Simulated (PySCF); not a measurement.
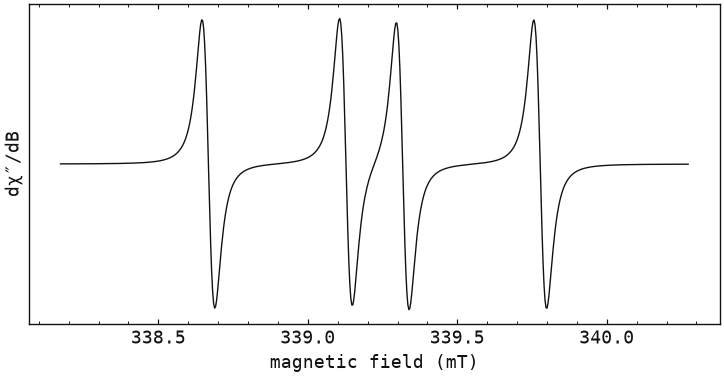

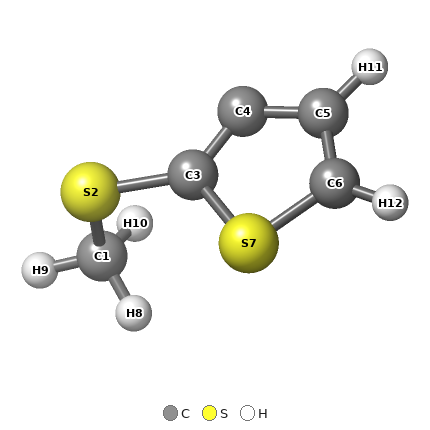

First-order isotropic EPR spectrum (fast tumbling, first derivative) of C₅H₅S₂, SMILES CSc1[c]ccs1, doublet at 9.50 GHz, Lorentzian lines of 0.06 mT full width at half height, from computed g and hyperfine couplings (B3LYP/pcH-1 (IGLO-III on C and IGLO-III on S) with PySCF 2.14.0, at a PBE0-D3(BJ)/def2-SVP geometry (no frequency check), gas phase); values of one conformer, averaged over methyl-type rotors alone; other conformers aren't averaged in; no vibrational averaging; dilute isotopes left out. The SMILES is one Lewis form and needn't show where the spin sits.

Q: Which couplings does the calculation give? The spectrum shows the sizes of those above the line width, not their signs.

A:
```csv
nuclei,isotope,a (mT),a (MHz)
H11,¹H,0.65,18.1
H12,¹H,0.46,12.8
"H8, H9, H10",¹H,0.01,0.3
```

Q: What is the g value, and how wide is the spectrum?

A: g_iso = 2.0009, which centres the spectrum at 339.2 mT; it spans 1.1 mT.

Time and hardware: the PySCF run behind this (12 atoms in its input) took 93 s of wall time on one thread (processor not recorded).
